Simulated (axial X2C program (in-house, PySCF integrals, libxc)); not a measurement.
## Relativistic diatomic calculation for AtAl

System: AtAl, single determinant with Ω = 0.
Method: HF, two-component X2C with atomic mean-field Coulomb and Gaunt terms, At dyall-cv3z, Al dyall-v3z (cores contracted) (axial X2C program (in-house, PySCF integrals, libxc)).

Input:
```
{"zs": [85, 13], "q": 0, "bas": ["dyall-cv3z", "dyall-v3z"], "levels": ["PBE0", "HF", "r2SCAN0"], "cc": true, "r0": 2.73, "thr": -1.0, "nmax": 90, "npts": 10, "nst": 2, "ntry": 6}
```

The line is the task of a batch: nuclear charges, charge, bases, the levels to run, a first guess of the distance and further settings. This report covers HF with spin-orbit coupling. The log is that of the reference distance 2.674 Å.

Hardware: 1 thread of Arm Neoverse V2, 24 GiB of memory available, shared host.

The run was one of a batch that the task file lists, launched with:
```bash
python <driver script> task.json out
```

The program's output:
```
two-component X2C + atomic mean field  HF
basis functions 197  fitting functions 1127  grid points 5083
iter        total energy     max residual
   1     -23120.738632964     9.85e-01
   2     -23120.773066485     6.79e-03
   3     -23120.773808464     4.74e-03
   4     -23120.773933187     1.28e-03
   5     -23120.773969154     3.18e-04
   6     -23120.773978639     1.15e-04
   7     -23120.773980348     4.98e-05
   8     -23120.773980690     1.79e-05
   9     -23120.773980723     6.92e-06
  10     -23120.773980725     3.90e-06
  11     -23120.773980725     2.06e-06
converged
one-electron -31982.66908105  Coulomb 9099.29890023  exact exchange -433.08151472  xc functional 0.00000000  nuclear repulsion 218.67644655  atomic mean-field constant -22.99873173
correlated 10  virtual 204  natural virtual 90  E(MP2) -0.175150208  MP2 remainder -0.004886501
iter   CCSD correlation   residual
   1     -0.185516147   1.26e-01
   2     -0.192376966   5.24e-02
   3     -0.193353670   1.91e-02
   4     -0.193364853   6.11e-03
   5     -0.193382068   1.60e-03
   6     -0.193376538   7.03e-04
   7     -0.193376594   3.19e-04
   8     -0.193378659   1.45e-04
   9     -0.193377944   6.60e-05
  10     -0.193378045   3.11e-05
  11     -0.193377778   1.32e-05
  12     -0.193377848   5.58e-06
  13     -0.193377856   2.23e-06
(T) -0.008172383812688186  T1 0.0207  D1 0.0312  max T2 0.072
```

The points of the curve:

| R (Å) | E (hartree) | dipole (D; origin at the first atom, positive when the second is positive) | highest filled (eV) | lowest empty (eV) |
| --- | --- | --- | --- | --- |
| 2.326 | −23120.749221 | −0.39 | −7.83 | 0.89 |
| 2.433 | −23120.763230 | 0.29 | −7.94 | 0.77 |
| 2.514 | −23120.769379 | 0.83 | −7.99 | 0.67 |
| 2.594 | −23120.772740 | 1.37 | −8.03 | 0.58 |
| 2.674 | −23120.773981 | 1.92 | −8.04 | 0.49 |
| 2.768 | −23120.773420 | 2.57 | −8.03 | 0.39 |
| 2.861 | −23120.771276 | 3.22 | −7.98 | 0.28 |
| 2.982 | −23120.766922 | 4.06 | −7.89 | 0.15 |
| 3.129 | −23120.760075 | 5.06 | −7.71 | −0.01 |
| 3.342 | −23120.748678 | 6.49 | −7.41 | −0.23 |

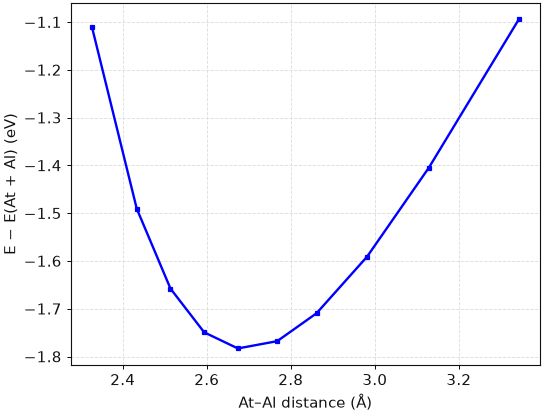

Figure 1. Energy at 10 bond lengths, for one set of occupations held fixed; the line joins the points. A polynomial of degree 6 through 9 points gives rₑ = 2.693 Å, ωₑ = 268.8 cm⁻¹, ωₑxₑ = 0.82 cm⁻¹ and Bₑ = 0.09725 cm⁻¹. The minimum lies 1.78 eV below At + Al, each computed as one determinant at the same level.

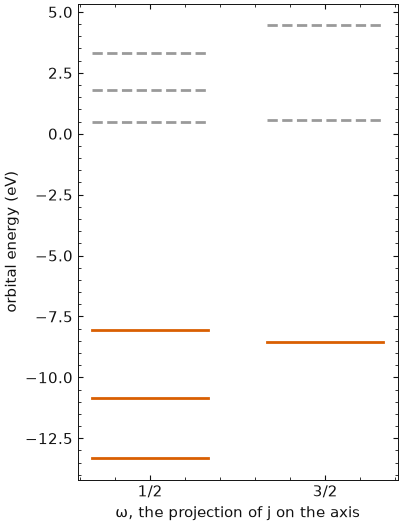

Figure 2. Orbital energies near the frontier at 2.67 Å, filled (solid) and empty (dashed); the Kramers partners at −ω are degenerate and not drawn. The highest filled spinor (1/2; 43 % At p, 28 % Al p) lies at −8.04 eV, the lowest empty one (1/2; 92 % Al p, 4 % At p) at 0.49 eV.

Key numbers:

```
                 quantity                 value
                  outcome             converged
           bond length rₑ               2.693 Å
                       ωₑ            268.8 cm⁻¹
    energy at the minimum  −23120.77402 hartree
depth below the fragments               1.78 eV
                wall time                 3.2 s
```

Remarks:

Hartree–Fock lacks correlation, so it usually binds too weakly.
